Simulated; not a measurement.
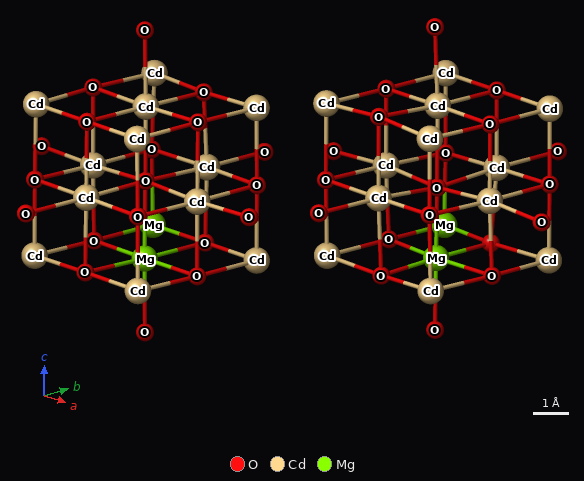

Two geometries of a crystal of O32Cd28Mg4 (a generated structure), drawn at one scale. One is the start of a relaxation, the other its converged end. A ball-and-stick model of the atoms within 5.0 Å of the atom that moves most (axes of the cell of the calculation (origin shifted)), seen from a free direction.

These are results of DFT, PBEsol, PAW, plane waves, not measurements. Settings: plane-wave cutoff 420 eV; k-point mesh 1 × 1 × 1; mesh shifted by (0.25, 0.25, 0.25); no spin polarisation; cell relaxed at fixed shape; force threshold 0.03 eV/Å; at most 80 steps.

Which one is relaxed?

Answer. The right one is the relaxed one. The atom that moves furthest relative to the cell is an O atom (0.22 Å roughly along −c). By element the largest moves are O 0.22 Å, Cd 0.09 Å, Mg 0.08 Å. The drawn cell changes as follows: a = b = c 9.267 → 9.288 Å (+0.2 %); the volume changes by +0.7 %. Near-neighbour distances that change, for instance: Cd–O 2.280 → 2.511 Å, Mg–O 2.382 → 2.186 Å, Mg–O 2.341 → 2.164 Å, Cd–O 2.265 → 2.442 Å. Bond angles that change, for instance: O–Cd–O 92.0° → 83.4°, Cd–O–Mg 88.4° → 95.4°, O–Cd–O 90.3° → 83.5°. The space group stays P1 (No. 1). After 5 geometry steps the energy has fallen by 26.2 meV per atom. The largest force component goes from 1.3 to 0.018 eV/Å. Pressure: 2.22 GPa at the start and 0.05 GPa at the end. Cost: 8.6 s on 1 × NVIDIA H100 80GB HBM3 with 4 threads of AMD EPYC 7R13 Processor, peak memory 1.2 GiB.
